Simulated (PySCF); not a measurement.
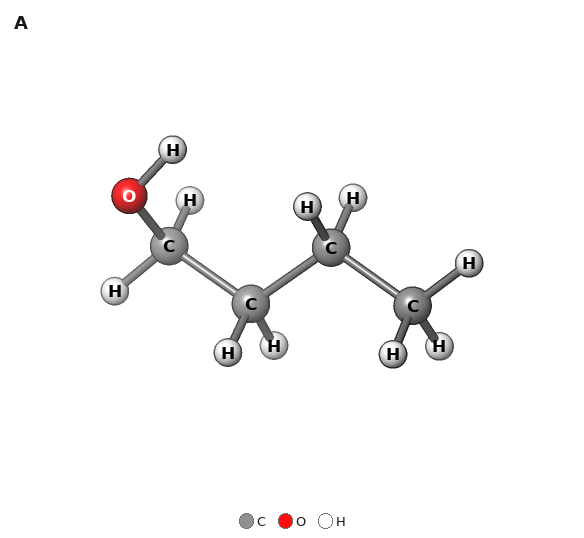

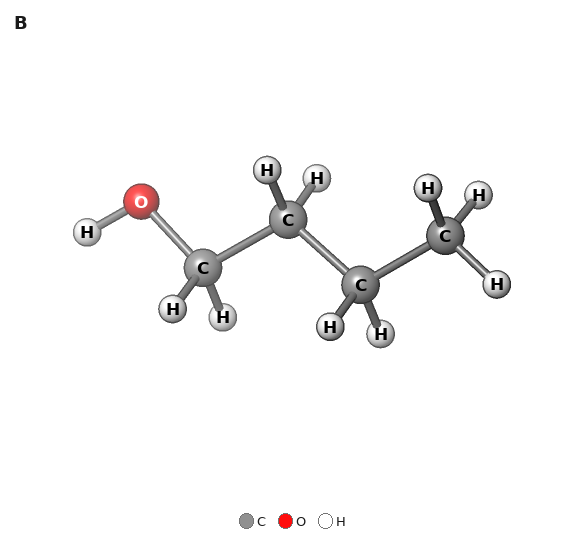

Depth is shown by fading: the farther an atom, the more it takes the colour of the background. The geometry was computed by an optimisation with PBE0-D3(BJ)/def2-SVP. No frequency run is at hand to confirm it as a minimum.

Are A and B the same structure? If not, how do they differ?

Answer. No. They are conformers of one molecule, CCCCO: the same bonds and configuration, but another shape, reached by turning about single bonds or by a change of ring pucker or pyramidal inversion.

Of two timed runs behind this (PBE0-D3(BJ)/def2-SVP geometry optimisation), the shorter needed 26 s of wall time and the longer 30 s, on one thread of AMD EPYC 9R45 or Arm Neoverse V2. Shared hosts.
